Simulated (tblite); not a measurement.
# A workflow on C3H4Br2 (2,3-dibromopropene)

We compute a single-point energy (GFN2-xTB), then a single-point energy, then a single-point energy of C3H4Br2 (2,3-dibromopropene). The setting varied is the starting guess. Input form: a Python script.

The results are computed with tblite 0.8.0.

4 further runs of the same task are left out: 4 set aside as unsound or not needed.

### Step 1. Starting point

The species is C3H4Br2 (9 atoms), meant as a singlet with charge 0. As SMILES, `C=C(Br)CBr`. The shape is that of a GFN2-xTB optimisation. This is one conformer, not always the lowest.

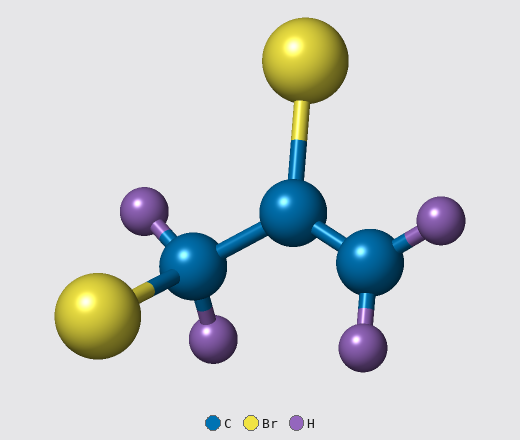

Viewed from a chosen angle; carbon blue, bromine yellow, hydrogen purple.

### Step 2. A single-point energy at GFN2-xTB (run 1)

Contents of start.xyz:

```xyz
9

C     -0.420790     0.909070     0.990970
C      0.408250     0.131520     0.317100
Br     2.294190     0.207410     0.653390
C     -0.002610    -0.848060    -0.729590
Br    -0.766310     0.059290    -2.301300
H     -0.079520     1.601920     1.738710
H     -1.479860     0.881310     0.794470
H     -0.789700    -1.508600    -0.364330
H      0.836350    -1.433860    -1.099420
```

Contents of script.py:

```python
import json
import numpy as np
from tblite.interface import Calculator
from tblite.interface import symbols_to_numbers

symbols = list(map(str, np.loadtxt("start.xyz", skiprows=2, usecols=0, dtype=str, ndmin=1)))
numbers = np.array(symbols_to_numbers(symbols))
positions = np.loadtxt("start.xyz", skiprows=2, usecols=(1, 2, 3), ndmin=2) / 0.529177210903

tb = Calculator("GFN2-xTB", numbers, positions, charge=0, uhf=0)
tb.set("guess", 0)  # sad
sp = tb.singlepoint()

print(f"Total energy: {sp.get('energy') * 627.5095:.8f} kcal/mol")
eps = np.atleast_2d(sp.get("orbital-energies")) * 27.211386
occ = np.atleast_2d(sp.get("orbital-occupations"))
filled = occ.sum(axis=0) if eps.shape[0] == 1 else occ[0]
homo = np.nonzero(filled > 0.5)[0].max()
print(f"HOMO {eps[0, homo]:.4f} eV")
if homo + 1 < eps.shape[1]:
    print(f"LUMO {eps[0, homo + 1]:.4f} eV, gap {eps[0, homo + 1] - eps[0, homo]:.4f} eV")
mu = sp.get("dipole") * 2.541746
print(f"Dipole moment: {np.linalg.norm(mu):.4f} D, components " + " ".join(f"{c:.4f}" for c in mu))
q = sp.get("charges")
print("Charges:", " ".join(f"{s}{i + 1}={c:+.4f}" for i, (s, c) in enumerate(zip(symbols, q))))
out = {k: np.asarray(sp.get(k)).tolist() for k in ("energy", "gradient", "charges", "dipole", "orbital-energies", "orbital-occupations")}
out.update(symbols=symbols, positions=(positions * 0.529177210903).tolist())
json.dump(out, open("results.json", "w"))
```

Launch:

```sh
$ python script.py
```

Standard output:

```text
------------------------------------------------------------
  cycle        total energy    energy error   density error
------------------------------------------------------------
      1     -16.54803782718  -1.6698657E+01   2.1599678E-01
      2     -16.56757838268  -1.9540556E-02   1.7348376E-01
      3     -16.56749832886   8.0053827E-05   7.1799518E-02
      4     -16.58919959426  -2.1701265E-02   2.8207649E-02
      5     -16.59187381080  -2.6742165E-03   1.5731137E-02
      6     -16.59209337152  -2.1956071E-04   8.2614614E-03
      7     -16.59217139273  -7.8021216E-05   5.4853504E-03
      8     -16.59220616729  -3.4774557E-05   1.5579277E-03
      9     -16.59220882642  -2.6591289E-06   7.8505701E-04
     10     -16.59220950651  -6.8008871E-07   3.7311759E-04
     11     -16.59220975062  -2.4410910E-07   1.3646192E-04
     12     -16.59220977252  -2.1906889E-08   6.7570035E-05
     13     -16.59220978199  -9.4649515E-09   3.9705882E-05
     14     -16.59220978464  -2.6533158E-09   1.3766889E-05
------------------------------------------------------------

 total:                                   0.010 sec
Total energy: -10411.76926586 kcal/mol
HOMO -11.3895 eV
LUMO -7.5447 eV, gap 3.8448 eV
Dipole moment: 3.1622 D, components -1.4828 -1.4035 2.4148
Charges: C1=-0.0877 C2=+0.0815 Br3=-0.1498 C4=+0.0205 Br5=-0.1661 H6=+0.0748 H7=+0.0718 H8=+0.0731 H9=+0.0818
```

Run time: 0.26 s. Hardware: 1 thread of Intel Xeon at 2.70GHz, shared host.

### Step 3. A single-point energy at GFN2-xTB (run 2)

Contents of input.xyz:

```xyz
9
start geometry
C     -0.420790     0.909070     0.990970
C      0.408250     0.131520     0.317100
Br     2.294190     0.207410     0.653390
C     -0.002610    -0.848060    -0.729590
Br    -0.766310     0.059290    -2.301300
H     -0.079520     1.601920     1.738710
H     -1.479860     0.881310     0.794470
H     -0.789700    -1.508600    -0.364330
H      0.836350    -1.433860    -1.099420
```

Contents of run.py:

```python
import json
import numpy as np
from tblite.interface import Calculator
from tblite.interface import symbols_to_numbers

symbols = list(map(str, np.loadtxt("input.xyz", skiprows=2, usecols=0, dtype=str, ndmin=1)))
numbers = np.array(symbols_to_numbers(symbols))
positions = np.loadtxt("input.xyz", skiprows=2, usecols=(1, 2, 3), ndmin=2) / 0.529177210903

tb = Calculator("GFN2-xTB", numbers, positions, charge=0, uhf=0)
tb.set("guess", 1)  # eeq
sp = tb.singlepoint()

print(f"total energy: {sp.get('energy') * 627.5095:.8f} kcal/mol")
eps = np.atleast_2d(sp.get("orbital-energies")) * 27.211386
occ = np.atleast_2d(sp.get("orbital-occupations"))
filled = occ.sum(axis=0) if eps.shape[0] == 1 else occ[0]
homo = np.nonzero(filled > 0.5)[0].max()
print(f"HOMO {eps[0, homo]:.4f} eV")
if homo + 1 < eps.shape[1]:
    print(f"LUMO {eps[0, homo + 1]:.4f} eV, gap {eps[0, homo + 1] - eps[0, homo]:.4f} eV")
mu = sp.get("dipole") * 2.541746
print(f"Dipole moment: {np.linalg.norm(mu):.4f} D, components " + " ".join(f"{c:.4f}" for c in mu))
q = sp.get("charges")
print("Charges:", " ".join(f"{s}{i + 1}={c:+.4f}" for i, (s, c) in enumerate(zip(symbols, q))))
out = {k: np.asarray(sp.get(k)).tolist() for k in ("energy", "gradient", "charges", "dipole", "orbital-energies", "orbital-occupations")}
out.update(symbols=symbols, positions=(positions * 0.529177210903).tolist())
json.dump(out, open("results.json", "w"))
```

Launch:

```sh
$ python run.py
```

Standard output:

```text
------------------------------------------------------------
  cycle        total energy    energy error   density error
------------------------------------------------------------
      1     -16.54732489057  -1.6697944E+01   2.1944418E-01
      2     -16.57229329732  -2.4968407E-02   1.6964487E-01
      3     -16.55889641434   1.3396883E-02   6.8333023E-02
      4     -16.58940257741  -3.0506163E-02   3.2402626E-02
      5     -16.59177345537  -2.3708780E-03   1.9595913E-02
      6     -16.59205823287  -2.8477750E-04   9.2542497E-03
      7     -16.59213833475  -8.0101877E-05   7.1734840E-03
      8     -16.59220645895  -6.8124198E-05   1.3271813E-03
      9     -16.59220901211  -2.5531626E-06   6.8347654E-04
     10     -16.59220952543  -5.1332259E-07   3.4978088E-04
     11     -16.59220971443  -1.8899315E-07   1.8508077E-04
     12     -16.59220976691  -5.2488357E-08   7.5206560E-05
     13     -16.59220978019  -1.3279266E-08   4.8389195E-05
     14     -16.59220978388  -3.6844128E-09   2.3924973E-05
     15     -16.59220978472  -8.4392227E-10   6.6776526E-06
------------------------------------------------------------

 total:                                   0.011 sec
total energy: -10411.76926591 kcal/mol
HOMO -11.3895 eV
LUMO -7.5447 eV, gap 3.8448 eV
Dipole moment: 3.1622 D, components -1.4825 -1.4035 2.4150
Charges: C1=-0.0877 C2=+0.0815 Br3=-0.1498 C4=+0.0205 Br5=-0.1661 H6=+0.0748 H7=+0.0718 H8=+0.0731 H9=+0.0818
```

Run time: 0.24 s. Hardware: 1 thread of Intel Xeon at 2.70GHz, shared host.

### Step 4. A single-point energy at GFN2-xTB (run 3)

Contents of molecule.xyz:

```xyz
9
2,3-dibromopropene
C     -0.420790     0.909070     0.990970
C      0.408250     0.131520     0.317100
Br     2.294190     0.207410     0.653390
C     -0.002610    -0.848060    -0.729590
Br    -0.766310     0.059290    -2.301300
H     -0.079520     1.601920     1.738710
H     -1.479860     0.881310     0.794470
H     -0.789700    -1.508600    -0.364330
H      0.836350    -1.433860    -1.099420
```

Contents of xtb_job.py:

```python
import json
import numpy as np
from tblite.interface import Calculator
from tblite.interface import symbols_to_numbers

symbols = list(map(str, np.loadtxt("molecule.xyz", skiprows=2, usecols=0, dtype=str, ndmin=1)))
numbers = np.array(symbols_to_numbers(symbols))
positions = np.loadtxt("molecule.xyz", skiprows=2, usecols=(1, 2, 3), ndmin=2) / 0.5291772

calc = Calculator("GFN2-xTB", numbers, positions, charge=0, uhf=0)
calc.set("guess", 2)  # eeqbc
res = calc.singlepoint()

print(f"Total energy: {res.get('energy') * 2625.4996:.8f} kJ/mol")
eps = np.atleast_2d(res.get("orbital-energies")) * 27.211386
occ = np.atleast_2d(res.get("orbital-occupations"))
filled = occ.sum(axis=0) if eps.shape[0] == 1 else occ[0]
homo = np.nonzero(filled > 0.5)[0].max()
print("  MO   occupation   energy/eV")
for i in range(max(0, homo - 4), min(eps.shape[1], homo + 5)):
    print(f"{i + 1:4d} {filled[i]:10.4f} {eps[0, i]:12.4f}")
mu = res.get("dipole") * 2.541746
print(f"dipole: {np.linalg.norm(mu):.4f} D, components " + " ".join(f"{c:.4f}" for c in mu))
q = res.get("charges")
print("Charges:", " ".join(f"{s}{i + 1}={c:+.4f}" for i, (s, c) in enumerate(zip(symbols, q))))
out = {k: np.asarray(res.get(k)).tolist() for k in ("energy", "gradient", "charges", "dipole", "orbital-energies", "orbital-occupations")}
out.update(symbols=symbols, positions=(positions * 0.529177210903).tolist())
json.dump(out, open("results.json", "w"))
```

Launch:

```sh
$ python xtb_job.py
```

Standard output:

```text
------------------------------------------------------------
  cycle        total energy    energy error   density error
------------------------------------------------------------
      1     -16.54562154225  -1.6696241E+01   2.1329741E-01
      2     -16.57610360241  -3.0482060E-02   1.7165735E-01
      3     -16.57521174821   8.9185420E-04   6.4109540E-02
      4     -16.58653333334  -1.1321585E-02   3.3850861E-02
      5     -16.59184764924  -5.3143159E-03   1.6699881E-02
      6     -16.59204394188  -1.9629264E-04   9.5450566E-03
      7     -16.59216726958  -1.2332770E-04   5.9297225E-03
      8     -16.59220601864  -3.8749063E-05   1.1438750E-03
      9     -16.59220904854  -3.0298943E-06   6.8104274E-04
     10     -16.59220956793  -5.1939519E-07   3.2565569E-04
     11     -16.59220972453  -1.5660009E-07   1.7042000E-04
     12     -16.59220977072  -4.6186940E-08   7.8645943E-05
     13     -16.59220978097  -1.0253608E-08   4.3888614E-05
     14     -16.59220978427  -3.2977532E-09   2.0874810E-05
     15     -16.59220978485  -5.8130922E-10   4.4516109E-06
------------------------------------------------------------

 total:                                   0.011 sec
Total energy: -43562.84015325 kJ/mol
  MO   occupation   energy/eV
  11     2.0000     -12.8416
  12     2.0000     -11.7191
  13     2.0000     -11.5406
  14     2.0000     -11.4374
  15     2.0000     -11.3895
  16     0.0000      -7.5447
  17     0.0000      -6.3415
  18     0.0000      -5.7326
  19     0.0000      -0.0847
dipole: 3.1622 D, components -1.4824 -1.4034 2.4150
Charges: C1=-0.0877 C2=+0.0815 Br3=-0.1498 C4=+0.0205 Br5=-0.1661 H6=+0.0748 H7=+0.0718 H8=+0.0731 H9=+0.0818
```

Wall time 0.25 s (1 thread of Intel Xeon at 2.70GHz, shared host).

### Step 5. What came out

```
                                 quantity         value
            run 1, GFN2-xTB: total energy  -16.59221 Eh
           run 1, GFN2-xTB: dipole moment        3.16 D
             run 1, GFN2-xTB: HOMO energy     -11.39 eV
             run 1, GFN2-xTB: LUMO energy      -7.54 eV
           run 1, GFN2-xTB: HOMO–LUMO gap       3.84 eV
run 1, GFN2-xTB: largest force on an atom    0.013 eV/Å
```

In words: Mulliken charges (run 2, GFN2-xTB) run from -0.17 on Br5 to +0.08 on H9. Mulliken charges (run 3, GFN2-xTB) run from -0.17 on Br5 to +0.08 on H9.
